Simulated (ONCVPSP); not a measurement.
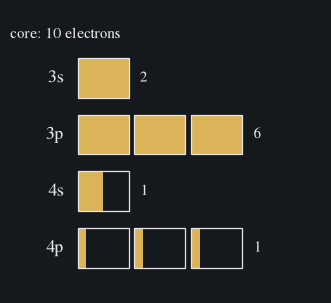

**Figure 1.** The valence shells of the reference configuration: a box for each of the 2l + 1 orbitals, shaded by the share of the shell that is filled, with the electron count at the right. The shells are those of the unaltered input.

**Ca: pseudopotential generation**

System: calcium (Ca, Z = 20), core [Ne], reference valence 3s2 3p6 4s1 4p1, valence charge 10. (This line and the method describe the unaltered input from which the odd one was made.)
Method: ONCV potential, PBE, scalar-relativistic, made with ONCVPSP 4.0.1.

Outcome:

- outcome: refused by the program
- hardware: 1 CPU thread, shared host

Diagnosis:

The input is odd on purpose: epsh1 and epsh2 swapped. The generator stopped with the message “test_data: must have epsh2 > epsh1”.

Input file:
```
# ATOM AND REFERENCE CONFIGURATION
# atsym  z   nc   nv     iexc    psfile
  Ca 20.00    3    4        4      upf
#
#   n    l    f
    1    0    2.00
    2    0    2.00
    2    1    6.00
    3    0    2.00
    3    1    6.00
    4    0    1.00
    4    1    1.00
#
# PSEUDOPOTENTIAL AND OPTIMIZATION
# lmax
    2
#
#   l,   rc,      ep,       ncon, nbas, qcut
    0    1.50    0.00    3    7    8.80
    1    1.95    0.00    5    9    6.50
    2    1.80    0.14    4    8    5.30
#
# LOCAL POTENTIAL
# lloc, lpopt,  rc(5),   dvloc0
    4    5    1.35    0.00
#
# VANDERBILT-KLEINMAN-BYLANDER PROJECTORs
# l, nproj, debl
    0    3    1.30
    1    2    3.70
    2    2    0.50
#
# MODEL CORE CHARGE
# icmod, fcfact, rcfact
    0    0.00    0.00
#
# LOG DERIVATIVE ANALYSIS
# epsh1, epsh2, depsh
    5.00   -3.00    0.02
#
# OUTPUT GRID
# rlmax, drl
    6.00    0.01
#
# TEST CONFIGURATIONS
# ncnf
    4
# nvcnf
#   n    l    f
    4
    3    0    2.00
    3    1    6.00
    4    0    2.00
    4    1    0.00
#
    4
    3    0    2.00
    3    1    6.00
    4    0    1.00
    4    1    0.00
#
    4
    3    0    2.00
    3    1    6.00
    4    0    0.00
    4    1    0.00
#
    4
    3    0    2.00
    3    1    6.00
    4    0    1.50
    4    1    0.00
#
```

Run as:
```bash
oncvpsp.x < Ca.dat > Ca.out
```

Output (extracts):
```
ONCVPSP  (Optimized Norm-Conservinng Vanderbilt PSeudopotential)
scalar-relativistic version 4.0.1

ONCVPSP  (Optimized Norm-Conservinng Vanderbilt PSeudopotential)
scalar-relativistic version 4.0.1 03/01/2019

While it is not required under the terms of the GNU GPL, it is
suggested that you cite D. R. Hamann, Phys. Rev. B 88, 085117 (2013)
in any publication utilizing these pseudopotentials.

test_data: must have epsh2 > epsh1
ERROR: test_data found   1 ERROR; stopping
```

Timing: the ONCVPSP run behind this lasted 0.01 s of wall time on one thread (processor not recorded).
